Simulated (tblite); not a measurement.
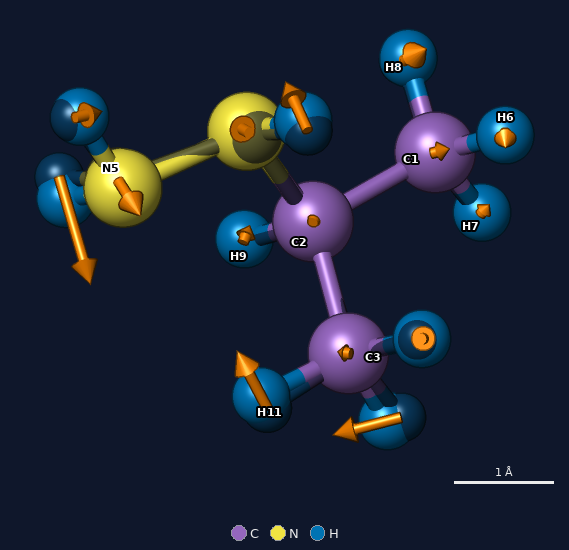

A relaxation of C3H10N2. The starting structure is drawn faded, the final one solid; orange arrows show the displacements, 5 times their true length. The two geometries are superimposed by the best rigid fit.

Style: ball-and-stick. Shown from a free direction.

The calculation used GFN2-xTB geometry optimisation, gas phase in tblite 0.8.0. 

> What did the optimiser do to the structure, and how much energy did it gain?

The atom that moves furthest after the best rigid fit is an H atom (0.24 Å). By element the largest moves are H 0.24 Å, N 0.11 Å, C 0.04 Å. Some distances before and after: C–N 1.478 → 1.458 Å, C–H 1.106 → 1.087 Å, H–N 1.034 → 1.019 Å, C–C 1.513 → 1.526 Å. Bond angles that change, for instance: N–N–H 110.7° → 105.0°, N–N–H 110.0° → 105.5°, N–N–H 109.7° → 105.4°. Over 59 geometry steps the energy falls by 11.5 kJ/mol. The run took 0.34 s on 1 thread of Arm Neoverse N1, on a shared host.
